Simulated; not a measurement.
# C6H14S: what the fields show

Input file:

```
crystal:
  periodic: [false, false, false]
  atoms:
    - {symbol: C, position_ang: [0.533126, -0.944431, -1.483554]}
    - {symbol: C, position_ang: [0.541224, -0.684618, 0.020598]}
    - {symbol: C, position_ang: [-0.087830, -1.866438, 0.744659]}
    - {symbol: C, position_ang: [-0.091921, 0.676841, 0.398517]}
    - {symbol: C, position_ang: [0.518970, 1.814565, -0.409439]}
    - {symbol: C, position_ang: [-1.607704, 0.686894, 0.232558]}
    - {symbol: S, position_ang: [0.183859, 1.021100, 2.185053]}
    - {symbol: H, position_ang: [-0.484650, -0.958777, -1.883571]}
    - {symbol: H, position_ang: [0.972666, -1.923282, -1.689460]}
    - {symbol: H, position_ang: [1.107150, -0.203840, -2.041547]}
    - {symbol: H, position_ang: [1.591155, -0.619870, 0.334361]}
    - {symbol: H, position_ang: [-1.094251, -2.070710, 0.369037]}
    - {symbol: H, position_ang: [0.507754, -2.767214, 0.579615]}
    - {symbol: H, position_ang: [-0.149764, -1.691655, 1.819621]}
    - {symbol: H, position_ang: [0.174791, 2.776816, -0.028357]}
    - {symbol: H, position_ang: [0.232928, 1.743123, -1.462072]}
    - {symbol: H, position_ang: [1.610988, 1.797656, -0.353517]}
    - {symbol: H, position_ang: [-2.095835, -0.035826, 0.888169]}
    - {symbol: H, position_ang: [-1.875979, 0.447982, -0.799291]}
    - {symbol: H, position_ang: [-2.008086, 1.676435, 0.461729]}
    - {symbol: H, position_ang: [1.521415, 1.125237, 2.116910]}
basis:
  gaussian: {orbitals: def2-TZVPP}
hamiltonian: {xc: pbe0, dispersion: d4}
output: {orbitals: {seedname: orbitals}}
```

Command:

```sh
dft run in.yaml --threads 2 --pin off --events-out ev --progress --plain --max-ram 32768MiB --backend cuda --devices 0, --max-vram 18GiB
```

Geometry: PBE0-D4/def2-TZVP.

Level of theory: RKS PBE0-D4/def2-TZVPP.

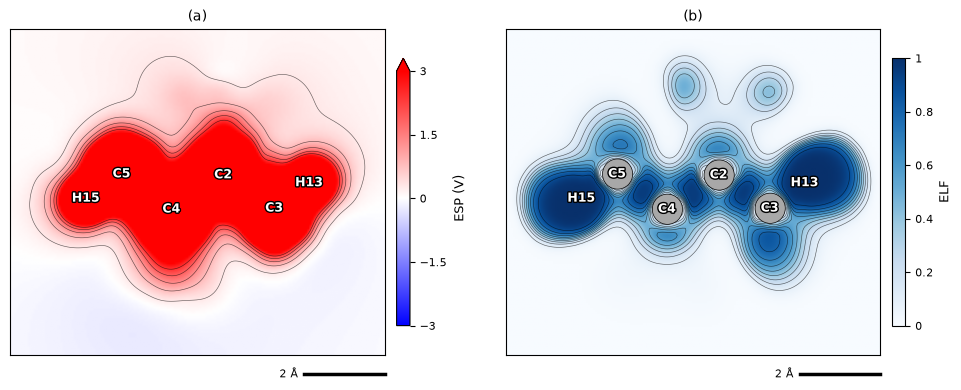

Figure 1. (a) molecular electrostatic potential; (b) electron localisation function on the plane of atoms C2, C4 and C5. Grey discs cover the atomic cores in the ELF map.

> What do the fields say about this system?

The plane passes through C and H nuclei. C–C (1.52 Å): the ELF peaks at about 0.95 between the atoms; localised, covalent bonding. C–H (1.09 Å): the ELF climbs to about 1 towards the hydrogen, as it does in any bond to H; an ordinary covalent bond to hydrogen. The potential has no marked negative region in this plane.

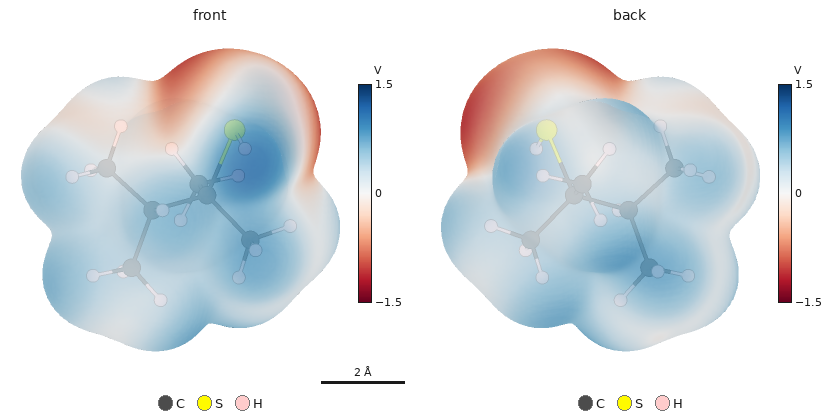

Figure 2. The molecular electrostatic potential painted on the density surface at 0.002 e/bohr³, seen from the front and from behind; the colour scale runs from red (negative) to blue (positive).

> Which sites attract a positive test charge, and which a negative one?

A positive charge is drawn to the negative regions and a negative charge to the positive ones. The most negative region (about −1.1 V) lies over S7, the most positive (about +1.1 V) over H21.

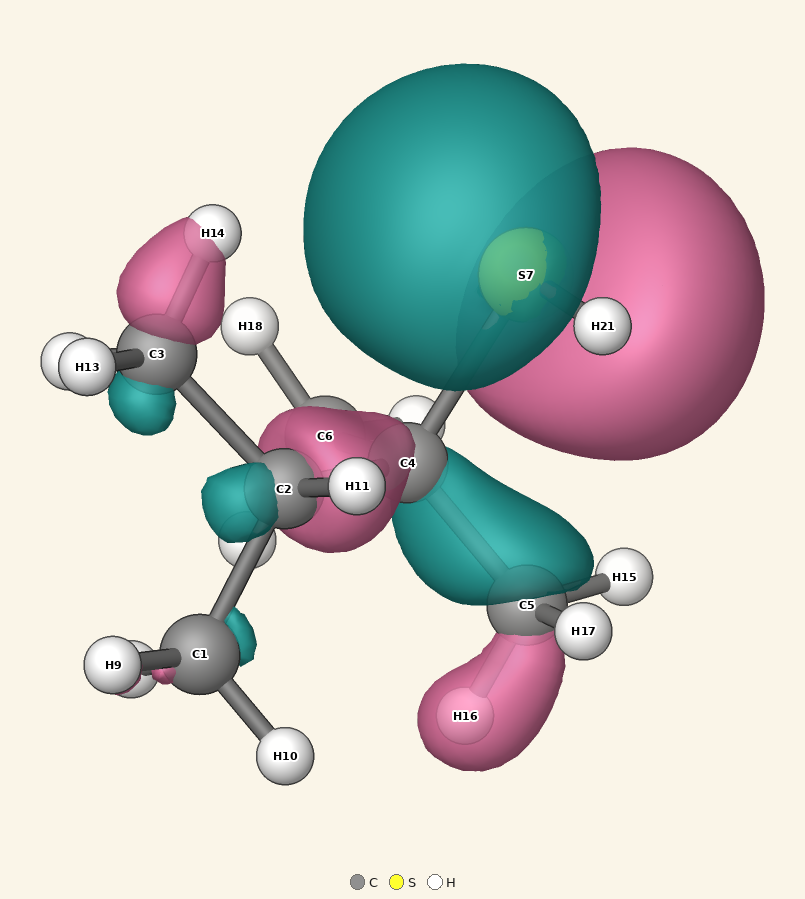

Figure 3. The HOMO at ±0.08 Å⁻³ᐟ² (teal and pink are the two phases), seen at a tilt.

> What is the character of this orbital?

It lies mainly on S7 (about 80 %); largely a lone pair of S7. Its energy is −6.66 eV.

The PBE0-D4/def2-TZVPP single point behind this (21 atoms in its input) took 2.9 s of wall time on one NVIDIA H100 GPU, with 2 threads of AMD EPYC 7R13. The host and GPU were shared with other jobs. The program was a development build.
